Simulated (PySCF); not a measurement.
## Run report: C6H19NO6Ti2, geometry relaxation (part 1 of 4)

- system: C6H19NO6Ti2 ([(OMe)3Ti]2NH)
- method: PBE0-D3(BJ)/def2-SVP geometry optimisation, gas phase (PySCF 2.14.0)

The run did not end well. It belongs to a series of runs on one base structure; here: OMe, NH.

Figures and captions count atoms from 1; PySCF's output counts them from 0.

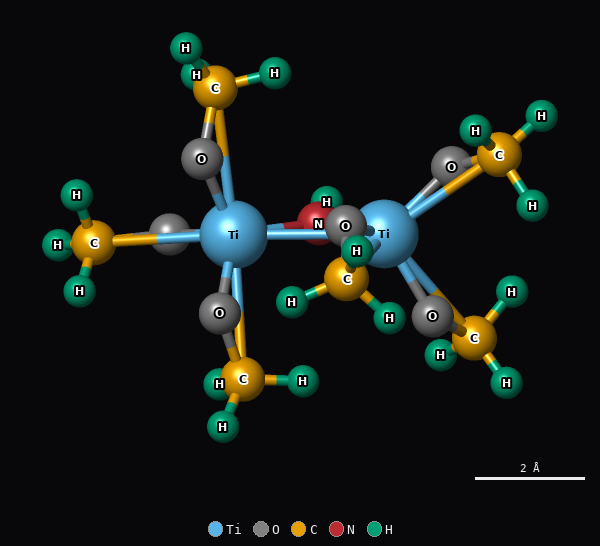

The structure as given in the input (ball-and-stick view, seen at a tilt). Sticks mark near contacts.

**Input**
```
{"job": {"xc": "PBE0", "basis": "def2-SVP", "d3": "d3bj", "grid": 1, "maxiter": 40, "shake": 0.03, "kind": "geom"}, "charge": 0, "multiplicity": 1}
Ti    -1.223290     0.721810     0.505760
O     -0.650890     2.109730     1.414880
C     -0.176570     3.281200     0.842470
O     -2.808300     1.338030     0.103210
C     -3.754330     1.669120     1.143330
O     -1.522840    -0.635770     1.464230
C     -1.960230    -1.837210     0.907680
N     -0.514960     0.475200    -1.206460
Ti     1.056460    -0.331200    -0.749750
O      1.060090    -2.041410    -1.234410
C      0.882900    -2.546600    -2.529180
O      2.311010     0.385720    -1.789850
C      3.550270     0.154090    -1.551090
O      1.420600    -0.147500     0.900870
C      1.623540    -1.188810     1.839840
H      0.110490     4.049610     1.693440
H      0.820230     3.110900     0.305210
H     -0.877250     3.767800     0.197120
H     -3.318580     2.507500     1.749110
H     -3.963160     0.856030     1.875390
H     -4.774470     1.995630     0.746370
H     -2.238660    -2.596880     1.682160
H     -1.195040    -2.267800     0.205430
H     -2.900790    -1.622900     0.272380
H     -0.731900     0.903880    -2.057650
H      1.154040    -3.561730    -2.568900
H     -0.150860    -2.494500    -2.832560
H      1.580510    -1.970290    -3.231200
H      3.834990    -0.984890    -1.524150
H      3.892480     0.598380    -0.590560
H      4.249400     0.564770    -2.295750
H      2.481830    -0.922740     2.461240
H      0.719080    -1.224810     2.459400
H      1.876380    -2.135620     1.365060
```

The first line tells a small driver script what to run in PySCF; the rest is the geometry in Å.

Launch command:
```bash
OMP_NUM_THREADS=2 python <driver script> task.json out
```

**Log**
```
step   0  E = -2443.38045729  max force = 0.107288
step   1  E = -2443.43431135  max force = 0.049960
step   2  E = -2443.44585908  max force = 0.017966
step   3  E = -2443.45188289  max force = 0.007132
step   4  E = -2443.45447231  max force = 0.012733
step   5  E = -2443.45706854  max force = 0.015030
step   6  E = -2443.45917425  max force = 0.010075
step   7  E = -2443.46113933  max force = 0.005505
step   8  E = -2443.46252470  max force = 0.012633
step   9  E = -2443.46337402  max force = 0.009578
step  10  E = -2443.46399991  max force = 0.005938
step  11  E = -2443.46453062  max force = 0.002038
step  12  E = -2443.46501639  max force = 0.002562
step  13  E = -2443.46546756  max force = 0.004138
step  14  E = -2443.46595968  max force = 0.004723
step  15  E = -2443.46636773  max force = 0.005254
step  16  E = -2443.46670668  max force = 0.003772
step  17  E = -2443.46704638  max force = 0.003025
step  18  E = -2443.46730112  max force = 0.002637
step  19  E = -2443.46741712  max force = 0.003522
step  20  E = -2443.46767657  max force = 0.003453
step  21  E = -2443.46783178  max force = 0.001783
step  22  E = -2443.46796408  max force = 0.001658
step  23  E = -2443.46803904  max force = 0.002205
step  24  E = -2443.46811977  max force = 0.002484
step  25  E = -2443.46816678  max force = 0.001581
step  26  E = -2443.46821023  max force = 0.000888
step  27  E = -2443.46826087  max force = 0.000872
step  28  E = -2443.46832149  max force = 0.001400
step  29  E = -2443.46836193  max force = 0.001112
step  30  E = -2443.46840401  max force = 0.000935
step  31  E = -2443.46844561  max force = 0.000729
step  32  E = -2443.46850017  max force = 0.001198
step  33  E = -2443.46855867  max force = 0.001580
step  34  E = -2443.46860999  max force = 0.001489
step  35  E = -2443.46864299  max force = 0.001108
step  36  E = -2443.46867098  max force = 0.000997
step  37  E = -2443.46870425  max force = 0.001040
step  38  E = -2443.46872795  max force = 0.001199
step  39  E = -2443.46874362  max force = 0.001039
step  40  E = -2443.46876282  max force = 0.000592
optimisation not converged
```

**Trajectory as extended XYZ (Å, eV, eV/Å), 24 of the 41 frames kept, from step=0 to step=40**
```
34
Properties=species:S:1:pos:R:3:forces:R:3 step=0 energy=-66487.76882
Ti   -1.2233    0.7218    0.5058   -0.1076   3.1741  -1.6821
O    -0.6509    2.1097    1.4149    0.7076   1.1198   0.5889
C    -0.1766    3.2812    0.8425    2.8274   0.7996   2.2451
O    -2.8083    1.3380    0.1032   -3.0935   0.3908   1.0398
C    -3.7543    1.6691    1.1433    0.0207   0.7608  -0.4900
O    -1.5228   -0.6358    1.4642   -0.3422  -3.5251   2.3301
C    -1.9602   -1.8372    0.9077   -1.2205  -0.4612  -1.0927
N    -0.5150    0.4752   -1.2065    0.3878  -0.7699   1.7054
Ti    1.0565   -0.3312   -0.7498    0.4781  -0.5672  -3.8578
O     1.0601   -2.0414   -1.2344   -0.1700  -0.8657  -0.2235
C     0.8829   -2.5466   -2.5292    1.2458   2.1109   0.0001
O     2.3110    0.3857   -1.7898   -4.0100   1.0382  -1.3478
C     3.5503    0.1541   -1.5511    5.5170  -2.0440   1.0883
O     1.4206   -0.1475    0.9009    0.2197  -0.2165   2.9779
C     1.6235   -1.1888    1.8398    0.0670   1.1164   0.4044
H     0.1105    4.0496    1.6934   -0.6355  -1.2034  -1.3752
H     0.8202    3.1109    0.3052   -1.1188   0.1486   0.2743
H    -0.8772    3.7678    0.1971   -0.8584   0.3979  -0.8256
H    -3.3186    2.5075    1.7491   -0.3451  -0.3109  -0.3467
H    -3.9632    0.8560    1.8754    0.3318  -0.1369  -0.4872
H    -4.7745    1.9956    0.7464    1.2405  -0.3086   0.0326
H    -2.2387   -2.5969    1.6822    0.2586   0.4654  -0.2946
H    -1.1950   -2.2678    0.2054   -0.3718   0.0741   0.5206
H    -2.9008   -1.6229    0.2724    1.0386  -0.4579   0.7717
H    -0.7319    0.9039   -2.0577   -0.5888   0.8194  -1.8295
H     1.1540   -3.5617   -2.5689    0.6514  -1.9218  -0.0036
H    -0.1509   -2.4945   -2.8326   -0.7860   0.3515  -0.4233
H     1.5805   -1.9703   -3.2312   -0.9996  -0.6271   0.4095
H     3.8350   -0.9849   -1.5241   -0.4071   1.3703   0.0956
H     3.8925    0.5984   -0.5906    0.1483  -0.1807   0.1127
H     4.2494    0.5648   -2.2957    0.0316   0.2011  -0.4085
H     2.4818   -0.9227    2.4612    0.1674   0.1248   0.3114
H     0.7191   -1.2248    2.4594   -0.0013  -0.4305   0.1221
H     1.8764   -2.1356    1.3651   -0.2831  -0.4363  -0.3425
34
Properties=species:S:1:pos:R:3:forces:R:3 step=2 energy=-66489.54849
Ti   -1.3077    0.8020    0.5396   -0.6815   0.7220   0.0241
O    -0.6990    2.2046    1.4882    0.1223  -0.2246  -0.1638
C    -0.2058    3.3979    0.9676    0.2179  -0.0089   0.1039
O    -2.9503    1.4251    0.1553    0.1985  -0.3176   0.0650
C    -3.8798    1.7463    1.1400   -0.0455   0.1403   0.1371
O    -1.6286   -0.6841    1.5229    0.2636  -0.0966  -0.2269
C    -2.0770   -1.8760    0.9407   -0.1181  -0.0295   0.0382
N    -0.4732    0.5165   -1.1499    0.1084   0.0568   0.4981
Ti    1.1617   -0.3253   -0.8374    0.4962  -0.0490  -0.7471
O     1.1283   -2.0602   -1.3228   -0.0678   0.1981  -0.1622
C     0.9245   -2.6674   -2.5633   -0.0611  -0.2548   0.2629
O     2.4428    0.4124   -1.8760   -0.4410  -0.0636   0.1932
C     3.7850    0.1672   -1.6749    0.9238   0.0880   0.0948
O     1.5018   -0.1985    0.9172   -0.2780  -0.3380  -0.0082
C     1.6809   -1.2268    1.8635    0.0749   0.3572   0.0534
H     0.0452    4.0935    1.7798   -0.1122   0.1441   0.2038
H     0.7365    3.2348    0.4169   -0.0121  -0.0147  -0.1844
H    -0.9335    3.8964    0.2981    0.0201  -0.0570   0.0224
H    -3.5262    2.5877    1.7649    0.0357   0.0244  -0.0228
H    -4.0594    0.8930    1.8199   -0.0625  -0.0337  -0.0429
H    -4.8368    2.0450    0.6876   -0.1094  -0.0251  -0.0919
H    -2.3429   -2.6104    1.7183    0.0537  -0.0072   0.0860
H    -1.3221   -2.3324    0.2757    0.0954  -0.0091   0.0580
H    -2.9827   -1.7036    0.3346   -0.1017   0.0079  -0.0493
H    -0.7144    0.9824   -2.0266   -0.0833  -0.1013   0.0457
H     1.2115   -3.7352   -2.5119   -0.0396   0.0926  -0.0238
H    -0.1377   -2.6129   -2.8657    0.0322  -0.0141   0.0051
H     1.5325   -2.1896   -3.3480    0.0688   0.0576  -0.0853
H     4.0150   -0.9114   -1.6743   -0.0241  -0.1954  -0.0246
H     4.1514    0.5718   -0.7099   -0.0867   0.0279  -0.0327
H     4.4239    0.6159   -2.4609   -0.2459   0.0588  -0.0486
H     2.5308   -0.9790    2.5223   -0.0345   0.0021  -0.0181
H     0.7712   -1.3136    2.4782   -0.0111  -0.1037  -0.0082
H     1.8964   -2.1874    1.3635   -0.0955  -0.0339   0.0493
34
Properties=species:S:1:pos:R:3:forces:R:3 step=3 energy=-66489.71241
Ti   -1.3316    0.8360    0.5505   -0.3368   0.0872   0.1835
O    -0.6968    2.2140    1.5150    0.1706  -0.0645  -0.1339
C    -0.1954    3.4319    1.0511   -0.0620  -0.1510  -0.0158
O    -2.9789    1.4397    0.1805    0.2013  -0.1834   0.0105
C    -3.9447    1.7692    1.1258   -0.1774   0.0400   0.0103
O    -1.6323   -0.6860    1.5084    0.1715   0.1454  -0.3668
C    -2.0915   -1.8852    0.9468    0.0677   0.0440   0.1636
N    -0.4384    0.5403   -1.1046    0.0422   0.1964   0.0937
Ti    1.2179   -0.3118   -0.8920    0.1271   0.0301   0.1107
O     1.1496   -2.0440   -1.3651   -0.0420   0.1816  -0.1666
C     0.9227   -2.7407   -2.5473   -0.0850  -0.2341   0.0898
O     2.5130    0.4242   -1.9057    0.3100  -0.1963   0.2820
C     3.8909    0.1909   -1.7538   -0.2394   0.1296  -0.0736
O     1.5108   -0.2323    0.8822   -0.1455  -0.2000  -0.2512
C     1.6617   -1.2286    1.8568   -0.0744  -0.0192  -0.0534
H     0.0418    4.0996    1.8958   -0.0477   0.0110   0.0474
H     0.7302    3.2848    0.4677    0.0514   0.0284  -0.0169
H    -0.9295    3.9436    0.3956    0.0508   0.0095   0.0986
H    -3.6220    2.6145    1.7617    0.0462   0.0025  -0.0306
H    -4.1566    0.9117    1.7910   -0.0342   0.0060   0.0028
H    -4.8853    2.0578    0.6271   -0.0214  -0.0019  -0.0267
H    -2.3365   -2.6080    1.7434    0.0060   0.0086   0.0535
H    -1.3308   -2.3491    0.2932    0.0277  -0.0034  -0.0116
H    -3.0070   -1.7321    0.3480   -0.0382   0.0305  -0.0330
H    -0.7050    1.0129   -1.9730   -0.0513  -0.1287   0.0710
H     1.2095   -3.8042   -2.4263   -0.0384   0.1317  -0.0264
H    -0.1456   -2.7071   -2.8363    0.0500  -0.0256   0.0475
H     1.5084   -2.3222   -3.3848    0.0630   0.0102  -0.0117
H     4.1165   -0.8897   -1.7836    0.0242  -0.0562  -0.0397
H     4.2656    0.5862   -0.7928   -0.0022   0.0449  -0.0063
H     4.4586    0.6764   -2.5654   -0.0497   0.0247  -0.0253
H     2.4955   -0.9838    2.5361    0.0005   0.0267  -0.0449
H     0.7373   -1.3259    2.4502   -0.0133   0.0875  -0.0150
H     1.8599   -2.2044    1.3768    0.0485  -0.0124   0.0846
34
Properties=species:S:1:pos:R:3:forces:R:3 step=5 energy=-66489.85351
Ti   -1.3145    0.8689    0.5617    0.0577  -0.1349   0.0224
O    -0.6028    2.1755    1.5651    0.0671   0.0282  -0.0631
C    -0.0941    3.4263    1.2228   -0.1306  -0.1076  -0.0151
O    -2.9690    1.4430    0.2120   -0.0478   0.0205   0.0966
C    -4.0186    1.7996    1.0568   -0.0282  -0.0877  -0.1506
O    -1.5484   -0.6883    1.4527   -0.0334   0.0214  -0.0950
C    -2.0296   -1.9015    0.9559    0.1694  -0.0046   0.1172
N    -0.4168    0.5977   -1.0862    0.0947   0.2587  -0.2161
Ti    1.2508   -0.2773   -0.9773   -0.3116  -0.1319   0.3813
O     1.1135   -1.9982   -1.4427    0.0189   0.1344  -0.1668
C     0.8488   -2.8810   -2.4765   -0.0116  -0.0383   0.0173
O     2.5854    0.4464   -1.9378    0.5708  -0.1931   0.2053
C     3.9871    0.2705   -1.8949   -0.7729   0.2386  -0.1360
O     1.4622   -0.2829    0.7948    0.1118  -0.0226  -0.1035
C     1.5490   -1.2124    1.8292   -0.0769  -0.1773   0.0343
H     0.1409    4.0058    2.1324    0.0718  -0.0181  -0.0121
H     0.8170    3.3375    0.6030    0.0555   0.0157   0.0909
H    -0.8314    4.0094    0.6387   -0.0101   0.0399   0.0198
H    -3.7407    2.6511    1.7037   -0.0161   0.0183  -0.0054
H    -4.3076    0.9535    1.7072    0.0122   0.0159   0.0248
H    -4.9082    2.0809    0.4661    0.0346   0.0500  -0.0081
H    -2.2233   -2.6005    1.7889   -0.0502   0.0263   0.0104
H    -1.2880   -2.3801    0.2888   -0.0340   0.0134  -0.0342
H    -2.9717   -1.7719    0.3911    0.0074   0.0024   0.0090
H    -0.7458    1.0611   -1.9359   -0.0390  -0.0776  -0.0326
H     1.1528   -3.9040   -2.1973    0.0126  -0.0415   0.0162
H    -0.2293   -2.9053   -2.7170   -0.0141   0.0049  -0.0024
H     1.3990   -2.6067   -3.3960   -0.0089  -0.0004   0.0140
H     4.2541   -0.7966   -1.9905    0.0357  -0.0034  -0.0071
H     4.4029    0.6600   -0.9505    0.0565  -0.0038   0.0095
H     4.4433    0.8227   -2.7318    0.0956  -0.0121  -0.0106
H     2.3618   -0.9476    2.5252    0.0182   0.0359  -0.0167
H     0.5961   -1.2518    2.3835    0.0303   0.1103  -0.0053
H     1.7373   -2.2254    1.4279    0.0645   0.0202   0.0118
34
Properties=species:S:1:pos:R:3:forces:R:3 step=7 energy=-66489.96429
Ti   -1.2728    0.8767    0.5793   -0.0418   0.0852  -0.1877
O    -0.4559    2.0875    1.6236   -0.1614  -0.0172  -0.0959
C     0.0877    3.3473    1.4313    0.0996   0.0855   0.1487
O    -2.9262    1.4561    0.2357    0.0477   0.0674   0.1827
C    -4.0733    1.8830    0.8919    0.0187  -0.0212  -0.0662
O    -1.4706   -0.6987    1.4124   -0.1037  -0.1604   0.1483
C    -1.9807   -1.9274    1.0123    0.0485  -0.0224  -0.0550
N    -0.4429    0.6501   -1.1061    0.1303   0.1989  -0.0886
Ti    1.2022   -0.2679   -1.0382   -0.0035  -0.2283  -0.0324
O     1.0171   -1.9552   -1.5597    0.0151   0.0425  -0.1800
C     0.7362   -3.0185   -2.3947    0.0162   0.0482   0.0203
O     2.5677    0.4730   -1.9515   -0.2831  -0.1172   0.1890
C     3.9471    0.3981   -2.0424    0.0395   0.1316  -0.0585
O     1.4280   -0.3614    0.7122    0.1319   0.0043   0.1626
C     1.5243   -1.2151    1.8095    0.1343   0.1797  -0.0166
H     0.3458    3.8056    2.4047    0.0311  -0.0417  -0.0386
H     1.0083    3.3079    0.8187   -0.0140  -0.0149   0.0199
H    -0.6215    4.0342    0.9329   -0.0271  -0.0097  -0.0475
H    -3.8683    2.7590    1.5340   -0.0063   0.0256  -0.0302
H    -4.4875    1.0872    1.5383    0.0058  -0.0188  -0.0277
H    -4.8545    2.1648    0.1623    0.0410   0.0062   0.0216
H    -2.1391   -2.5817    1.8879   -0.0203   0.0120   0.0104
H    -1.2832   -2.4421    0.3244   -0.0078  -0.0010   0.0117
H    -2.9486   -1.8145    0.4880    0.0029  -0.0281   0.0330
H    -0.8387    1.0778   -1.9432   -0.0300  -0.0296  -0.0647
H     1.1170   -3.9605   -1.9658    0.0209  -0.0568   0.0297
H    -0.3523   -3.1325   -2.5419   -0.0302   0.0002  -0.0277
H     1.2091   -2.8869   -3.3856   -0.0310  -0.0030   0.0087
H     4.2920   -0.6381   -2.2223   -0.0051   0.0180   0.0196
H     4.4340    0.7724   -1.1232    0.0245  -0.0425   0.0175
H     4.3100    1.0202   -2.8794    0.0159  -0.0050  -0.0363
H     2.3559   -0.8938    2.4589    0.0006  -0.0185   0.0197
H     0.5846   -1.1726    2.3789   -0.0194  -0.0618   0.0432
H     1.7115   -2.2553    1.4900   -0.0399  -0.0072  -0.0331
34
Properties=species:S:1:pos:R:3:forces:R:3 step=9 energy=-66490.02510
Ti   -1.2643    0.8623    0.6139   -0.1203   0.0275  -0.0032
O    -0.3807    2.0059    1.6781   -0.1770   0.0318  -0.1076
C     0.2072    3.2572    1.5903    0.1416  -0.0130   0.0982
O    -2.8896    1.5012    0.2912    0.2097   0.0646   0.1346
C    -4.0887    2.0183    0.7410   -0.1883  -0.1045  -0.1059
O    -1.4858   -0.7235    1.4345    0.0368  -0.0286   0.0344
C    -2.0239   -1.9604    1.1154    0.0005   0.0105  -0.0586
N    -0.4650    0.6645   -1.0909   -0.0056   0.1521   0.0180
Ti    1.1515   -0.2936   -1.0674    0.1696  -0.2887  -0.0245
O     0.9323   -1.9356   -1.6936   -0.0124  -0.0116  -0.0816
C     0.6660   -3.0882   -2.4013   -0.0202  -0.0160   0.0452
O     2.4943    0.4910   -1.9585   -0.4163  -0.0043   0.0796
C     3.8552    0.4904   -2.1408    0.4925   0.0815  -0.0697
O     1.4685   -0.4343    0.6683   -0.0088   0.0093   0.0607
C     1.6436   -1.2258    1.7987    0.0552   0.1915  -0.0518
H     0.4746    3.6279    2.5969   -0.0403  -0.0057   0.0055
H     1.1412    3.2241    0.9991   -0.0210  -0.0028  -0.0492
H    -0.4657    4.0055    1.1286    0.0112  -0.0371  -0.0031
H    -3.9484    2.9302    1.3512    0.0460   0.0297  -0.1149
H    -4.6254    1.2864    1.3760    0.0020   0.0143  -0.0839
H    -4.7369    2.2599   -0.1272    0.0378   0.0450   0.2219
H    -2.1760   -2.5629    2.0287    0.0192  -0.0060   0.0072
H    -1.3582   -2.5257    0.4359    0.0218  -0.0067   0.0269
H    -3.0038   -1.8626    0.6120   -0.0217  -0.0072   0.0106
H    -0.8955    1.0589   -1.9284    0.0073  -0.0319   0.0104
H     1.1309   -3.9661   -1.9132   -0.0261   0.0436  -0.0301
H    -0.4225   -3.2757   -2.4669    0.0301   0.0082   0.0082
H     1.0618   -3.0257   -3.4314    0.0050  -0.0053   0.0038
H     4.2414   -0.5167   -2.3931   -0.0384   0.0071  -0.0047
H     4.3955    0.8331   -1.2361   -0.0528  -0.0153  -0.0112
H     4.1504    1.1674   -2.9659   -0.0749  -0.0253   0.0205
H     2.5086   -0.8620    2.3806   -0.0190  -0.0309   0.0069
H     0.7418   -1.1689    2.4290   -0.0065  -0.0558  -0.0065
H     1.8278   -2.2777    1.5185   -0.0370  -0.0198   0.0139
34
Properties=species:S:1:pos:R:3:forces:R:3 step=10 energy=-66490.04213
Ti   -1.2649    0.8582    0.6147   -0.0767  -0.0448  -0.0069
O    -0.3797    1.9922    1.6828   -0.1286   0.0521  -0.0675
C     0.2255    3.2363    1.6189    0.1126  -0.0359   0.0629
O    -2.8807    1.5108    0.2909    0.0614   0.0541   0.0708
C    -4.0855    2.0403    0.7120   -0.0366  -0.0583   0.0109
O    -1.4868   -0.7291    1.4362    0.0175   0.0014   0.0014
C    -2.0198   -1.9705    1.1274    0.0168   0.0039  -0.0233
N    -0.4644    0.6593   -1.0897    0.0161   0.1071   0.0397
Ti    1.1475   -0.3100   -1.0695    0.1070  -0.2123   0.0092
O     0.9223   -1.9468   -1.7071   -0.0012   0.0051  -0.0412
C     0.6507   -3.1044   -2.4026   -0.0226  -0.0112   0.0132
O     2.4806    0.4864   -1.9581   -0.2445  -0.0138   0.0471
C     3.8422    0.5140   -2.1598    0.3054   0.0750  -0.0678
O     1.4697   -0.4426    0.6669   -0.0076   0.0241   0.0146
C     1.6506   -1.2155    1.8068    0.0127   0.0981  -0.0256
H     0.4812    3.5917    2.6337   -0.0249   0.0014   0.0047
H     1.1653    3.1982    1.0372   -0.0153   0.0000  -0.0281
H    -0.4332    3.9952    1.1552    0.0093  -0.0104  -0.0002
H    -3.9391    2.9566    1.3125    0.0101   0.0273  -0.0466
H    -4.6424    1.3191    1.3394    0.0075   0.0002  -0.0385
H    -4.7187    2.2904   -0.1584   -0.0044   0.0345   0.0381
H    -2.1669   -2.5649    2.0470    0.0114  -0.0102   0.0006
H    -1.3497   -2.5393    0.4551    0.0112  -0.0062   0.0123
H    -3.0016   -1.8847    0.6247   -0.0054   0.0013   0.0070
H    -0.8921    1.0537   -1.9284    0.0046  -0.0268   0.0028
H     1.1167   -3.9788   -1.9109   -0.0190   0.0233  -0.0151
H    -0.4381   -3.2898   -2.4618    0.0145  -0.0001   0.0102
H     1.0409   -3.0512   -3.4352    0.0079  -0.0057  -0.0037
H     4.2416   -0.4837   -2.4260   -0.0290  -0.0001  -0.0044
H     4.3862    0.8600   -1.2596   -0.0406  -0.0060  -0.0036
H     4.1061    1.2024   -2.9848   -0.0418  -0.0120   0.0147
H     2.5152   -0.8455    2.3845   -0.0065  -0.0104   0.0003
H     0.7497   -1.1578    2.4385   -0.0059  -0.0281  -0.0045
H     1.8338   -2.2716    1.5407   -0.0155  -0.0163   0.0166
```

Time and hardware: the PBE0-D3(BJ)/def2-SVP geometry optimisation behind this (34 atoms in its input) lasted 26 min of wall time on 2 threads of AMD EPYC 9R45, with a peak memory of 4 GiB. The host was shared with other jobs.
